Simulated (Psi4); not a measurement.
# C3H2N (SMILES C#CC=[N]) at UMP2/cc-pCVTZ (density fitting, density fitting for correlation)

Aim: the electrostatic solvation energy at fixed shape (C-PCM, ethanol) of C3H2N at UMP2/cc-pCVTZ (density fitting, density fitting for correlation), from 2 runs. 

The calculation is run with Psi4 1.11.

## Step 1: The system as given

The species is C3H2N (6 atoms), meant as a doublet with charge 0. SMILES: `C#CC=[N]`. Geometry: relaxed at GFN2-xTB.

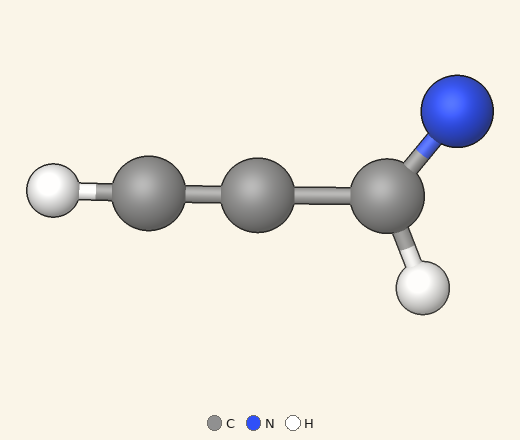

Viewed from a chosen angle; carbon grey, nitrogen blue, hydrogen white.

## Step 2: The energy at UMP2/cc-pCVTZ (density fitting, density fitting for correlation)

run.py reads:

```python
import psi4

psi4.set_memory(1600000000)
psi4.set_num_threads(1)
psi4.set_output_file('output.dat', False)

m = psi4.geometry("""
0 2
C      1.037570    -0.555660    -0.979260
C      0.219620    -0.118800    -0.217820
C     -0.744390     0.382350     0.702250
N     -1.463420    -0.243910     1.472710
H      1.746480    -0.949390    -1.646080
H     -0.795850     1.485420     0.668190
symmetry c1
""")

psi4.set_options({
    'reference': 'uhf',
    'scf_type': 'df',
    'freeze_core': True,
    'mp2_type': 'df',
})

e_tot = psi4.energy('mp2/cc-pCVTZ')
print(f'mp2/cc-pCVTZ energy: {e_tot:.10f} Eh')
for k, v in sorted(psi4.core.scalar_variables().items()):
    print(f'{k:45s} {v:18.10f}')
```

The run is started by

```
$ python run.py
```

output.dat:

```text
[...]
  Running in c1 symmetry.
[...]
  Nuclear repulsion =   83.731757509913436
[...]
  Multiplicity = 2
[...]
  Nalpha       = 14
  Nbeta        = 13
[...]
    Number of basis functions: 200
[...]
   @DF-UHF iter   1:  -169.05893896028391   -1.13822e+00   1.83853e-03 ADIIS/DIIS
[...]
   @DF-UHF iter  26:  -169.16268255559800   -1.01181e-11   5.13297e-09 DIIS
[...]
   @S^2 Observed:                1.133156394E+00
[...]
    Orbital Energies [Eh]
    ---------------------
    Alpha Occupied:
       1A    -15.619358     2A    -11.292673     3A    -11.267284
       4A    -11.247561     5A     -1.289828     6A     -1.066900
       7A     -0.884574     8A     -0.746389     9A     -0.710623
      10A     -0.615125    11A     -0.557763    12A     -0.479490
      13A     -0.427914    14A     -0.426829
    Alpha Virtual:
      15A      0.098260    16A      0.146941    17A      0.155612
      18A      0.182955    19A      0.263067    20A      0.287270
      21A      0.302050    22A      0.417478    23A      0.431435
      24A      0.432846    25A      0.447875    26A      0.485410
[...]
  @DF-UHF Final Energy:  -169.16268255559800
   => Energetics <=
    Nuclear Repulsion Energy =             83.7317575099134359
    One-Electron Energy =                -393.3527016860431900
    Two-Electron Energy =                 140.4582616205317436
    Total Energy =                       -169.1626825555979963
  UHF NO Occupations:
  HONO-2 :   12  A 1.9714770
  HONO-1 :   13  A 1.8573067
[...]
 Multipole Moments:
 ------------------------------------------------------------------------------------
     Multipole            Electronic (a.u.)      Nuclear  (a.u.)        Total (a.u.)
 ------------------------------------------------------------------------------------
 L = 1.  Multiply by 2.5417464519 to convert [e a0] to [Debye]
 Dipole X            :         -0.7638640            1.3769782            0.6131142
 Dipole Y            :         -0.3338823            0.7328428            0.3989606
 Dipole Z            :          0.7746743           -1.4140138           -0.6393395
 Magnitude           :                                                    0.9715110
[...]
```

Standard output:

```text
mp2/cc-pCVTZ energy: -169.7472119639 Eh
CURRENT CORRELATION ENERGY                         -0.5845294083
CURRENT ENERGY                                   -169.7472119639
CURRENT REFERENCE ENERGY                         -169.1626825556
CUSTOM SCS-MP2 CORRELATION ENERGY                  -0.5738779757
CUSTOM SCS-MP2 TOTAL ENERGY                      -169.7365605313
DD SOLVATION ENERGY                                 0.0000000000
HF KINETIC ENERGY                                 169.2275914591
HF POTENTIAL ENERGY                              -338.3902740147
HF TOTAL ENERGY                                  -169.1626825556
HF VIRIAL RATIO                                     1.9996164402
MP2 CORRELATION ENERGY                             -0.5845294083
MP2 DOUBLES ENERGY                                 -0.5845294083
MP2 OPPOSITE-SPIN CORRELATION ENERGY               -0.4373478919
MP2 SAME-SPIN CORRELATION ENERGY                   -0.1471815164
MP2 SINGLES ENERGY                                 -0.0000000000
MP2 TOTAL ENERGY                                 -169.7472119639
NUCLEAR REPULSION ENERGY                           83.7317575099
ONE-ELECTRON ENERGY                              -393.3527016860
PCM POLARIZATION ENERGY                             0.0000000000
PE ENERGY                                           0.0000000000
SCF ITERATION ENERGY                             -169.1626825556
SCF ITERATIONS                                     26.0000000000
SCF TOTAL ENERGY                                 -169.1626825556
SCS-MP2 CORRELATION ENERGY                         -0.5738779757
SCS-MP2 TOTAL ENERGY                             -169.7365605313
TWO-ELECTRON ENERGY                               140.4582616205
```

Run time: 7.2 s. Hardware: 1 thread of Intel Xeon Platinum 8259CL at 2.50GHz (Skylake/Cascade Lake), shared host; peak memory 0.43 GiB.

## Step 3: A single-point energy at UMP2/cc-pCVTZ (density fitting, density fitting for correlation, C-PCM ethanol)

input.in reads:

```
memory 1.6 GB

molecule {
  0 2
  C      1.037570    -0.555660    -0.979260
  C      0.219620    -0.118800    -0.217820
  C     -0.744390     0.382350     0.702250
  N     -1.463420    -0.243910     1.472710
  H      1.746480    -0.949390    -1.646080
  H     -0.795850     1.485420     0.668190
  symmetry c1
}

set basis cc-pCVTZ
set reference uhf
set scf_type df
set freeze_core true
set mp2_type df
set pcm true

pcm = {
  Units = Angstrom
  Medium {
    SolverType = CPCM
    Solvent = Ethanol
  }
  Cavity {
    Type = GePol
    RadiiSet = Bondi
    Scaling = True
    Area = 0.4
    Mode = Implicit
  }
}

e_tot, wfn = energy("mp2", return_wfn=True)
```

The run is started by

```
$ psi4 -n 1 input.in input.out
```

input.out:

```text
[...]
  Running in c1 symmetry.
[...]
  Nuclear repulsion =   83.731757509913436
[...]
  Multiplicity = 2
[...]
  Nalpha       = 14
  Nbeta        = 13
[...]
    Number of basis functions: 200
[...]
   @DF-UHF iter   1:  -169.07215155562363   -1.15103e+00   1.77964e-03 DIIS/ADIIS
[...]
   @DF-UHF iter  26:  -169.16935561983328   -1.43814e-11   5.01892e-09 DIIS
[...]
   @S^2 Observed:                1.102922235E+00
[...]
    Orbital Energies [Eh]
    ---------------------
    Alpha Occupied:
       1A    -15.621704     2A    -11.293375     3A    -11.264024
       4A    -11.245181     5A     -1.290550     6A     -1.065057
       7A     -0.882970     8A     -0.741119     9A     -0.706209
      10A     -0.621709    11A     -0.559490    12A     -0.480512
      13A     -0.427215    14A     -0.424735
    Alpha Virtual:
      15A      0.099743    16A      0.161669    17A      0.171722
      18A      0.194538    19A      0.268078    20A      0.286702
      21A      0.304355    22A      0.418682    23A      0.432120
      24A      0.432297    25A      0.450863    26A      0.490518
[...]
  @DF-UHF Final Energy:  -169.16935561983328
   => Energetics <=
    Nuclear Repulsion Energy =             83.7317575099134359
    One-Electron Energy =                -393.4031394393963410
    Two-Electron Energy =                 140.5098304975344377
    PCM Polarization Energy =              -0.0078041878848272
    Total Energy =                       -169.1693556198332828
  UHF NO Occupations:
  HONO-2 :   12  A 1.9740788
[...]
 Multipole Moments:
 ------------------------------------------------------------------------------------
     Multipole            Electronic (a.u.)      Nuclear  (a.u.)        Total (a.u.)
 ------------------------------------------------------------------------------------
 L = 1.  Multiply by 2.5417464519 to convert [e a0] to [Debye]
 Dipole X            :         -0.6104187            1.3769782            0.7665595
 Dipole Y            :         -0.2187459            0.7328428            0.5140969
 Dipole Z            :          0.6134867           -1.4140138           -0.8005271
 Magnitude           :                                                    1.2217826
[...]
```

It took 35 s on 1 thread of Intel Xeon Platinum 8259CL at 2.50GHz (Skylake/Cascade Lake), shared host; peak memory 0.44 GiB.

## Step 4: Results

At UMP2/cc-pCVTZ (density fitting, density fitting for correlation), 4 core orbitals frozen:

| quantity | value |
| --- | --- |
| gas phase: total energy | -169.74721 Eh |
| gas phase: HOMO energy (Hartree–Fock orbitals) (highest over α and β) | -11.04 eV |
| gas phase: LUMO energy (Hartree–Fock orbitals) (lowest over α and β) | 2.67 eV |
| gas phase: correlation energy (4 core orbitals frozen) | -584.5 mEh |
| gas phase: ⟨S²⟩ of the reference determinant | 1.133 |
| C-PCM, ethanol: total energy | -169.75542 Eh |
| C-PCM, ethanol: HOMO energy (Hartree–Fock orbitals) (highest over α and β) | -10.99 eV |
| C-PCM, ethanol: LUMO energy (Hartree–Fock orbitals) (lowest over α and β) | 2.71 eV |
| C-PCM, ethanol: correlation energy (4 core orbitals frozen) | -586.1 mEh |
| C-PCM, ethanol: solvent term in the energy | -20.5 kJ/mol |
| C-PCM, ethanol: ⟨S²⟩ of the reference determinant | 1.103 |
| energy change from gas to solvent at fixed shape | -0.223 eV |

The solvent model (C-PCM, ethanol) lowers the energy by 0.22 eV (−21.6 kJ/mol) at the same shape. It holds the electrostatic part alone, without cavity or dispersion terms. ⟨S²⟩ (gas phase) is 1.13 where a pure doublet has 0.75: the reference is spin-contaminated. ⟨S²⟩ (C-PCM, ethanol) is 1.10 where a pure doublet has 0.75: the reference is spin-contaminated.
